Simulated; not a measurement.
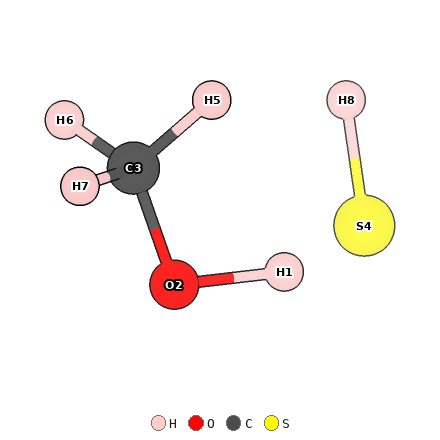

The system is the reacting system CH5OS (fragments CH₄O + HS where the first distance is long, H₂S + CH₃O where the second is long), spin multiplicity 2; the picture shows the reference structure. First axis: distance H1–S4 (bond that forms). Second axis: distance H1–O2 (bond that breaks). Relaxed at each point: all other coordinates. The scan uses an 8 × 8 grid. At 9 points there is no value. Points are written as (first, second). Energies: kcal/mol, counted from the lowest grid point. Energies and slopes of some neighbouring points disagree (a jump in structure or state, or too coarse a mesh). These are results of UKS PBE-D4/def2-SVP, not measurements.

Its coordinates:

```json
{"atom": "H", "x (Å)": "-1.1234", "y (Å)": "-0.3559", "z (Å)": "-0.4901"}
{"atom": "O", "x (Å)": "-0.0142", "y (Å)": "-0.3506", "z (Å)": "-1.0998"}
{"atom": "C", "x (Å)": "0.8985", "y (Å)": "0.4258", "z (Å)": "-0.3876"}
{"atom": "S", "x (Å)": "-2.0090", "y (Å)": "-1.1904", "z (Å)": "0.8262"}
{"atom": "H", "x (Å)": "0.4311", "y (Å)": "1.1723", "z (Å)": "0.2972"}
{"atom": "H", "x (Å)": "1.6163", "y (Å)": "-0.1961", "z (Å)": "0.2027"}
{"atom": "H", "x (Å)": "1.5250", "y (Å)": "0.9846", "z (Å)": "-1.1253"}
{"atom": "H", "x (Å)": "-1.3243", "y (Å)": "-0.4898", "z (Å)": "1.7768"}
```

Range: distance H1–S4 (bond that forms) from 1.224 to 3.024 Å; distance H1–O2 (bond that breaks) from 0.873 to 2.373 Å.

What landscape does the calculation give?

The lowest grid point is at (2.709 Å, 1.005 Å). Some other grid points that lie below all their computed neighbours, which need not make them true minima: (2.118 Å, 1.005 Å) (0.29 kcal/mol higher); (1.382 Å, 1.618 Å) (13 kcal/mol higher). The highest grid point, (1.224 Å, 0.873 Å), lies 90 kcal/mol above the lowest.

```csv
"second ↓, first →",1.224,1.382,1.600,1.848,2.118,2.406,2.709,3.024
2.373,–,–,24,47,–,–,–,–
2.110,21,14,23,44,65,–,90,–
1.858,22,14,21,39,58,72,80,–
1.618,23,13,18,32,47,57,63,65
1.393,28,13,13,21,30,36,40,40
1.186,38,16,7,8,11,14,15,15
1.005,58,28,9,2,0,0,0,1
0.873,90,52,26,14,9,8,7,8
```

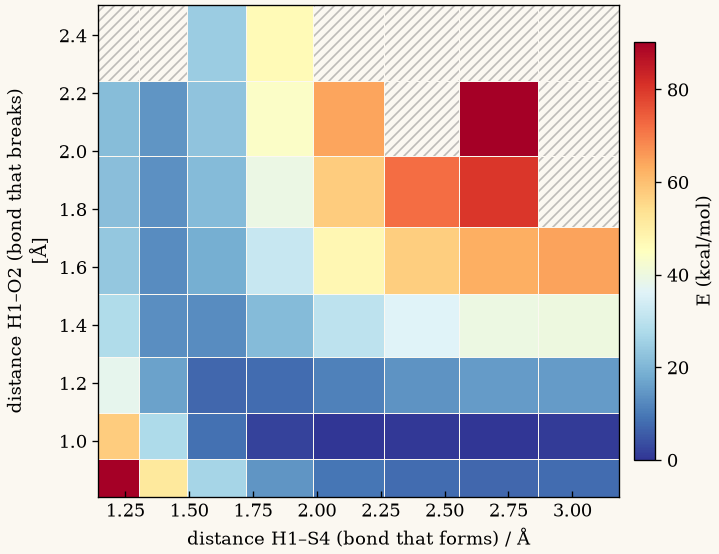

The picture shows one coloured cell a grid point, hatched blanks where no value was computed.

Time for the 55 points that were run: 39 min on 1 thread of Arm Neoverse V2, on a shared host.
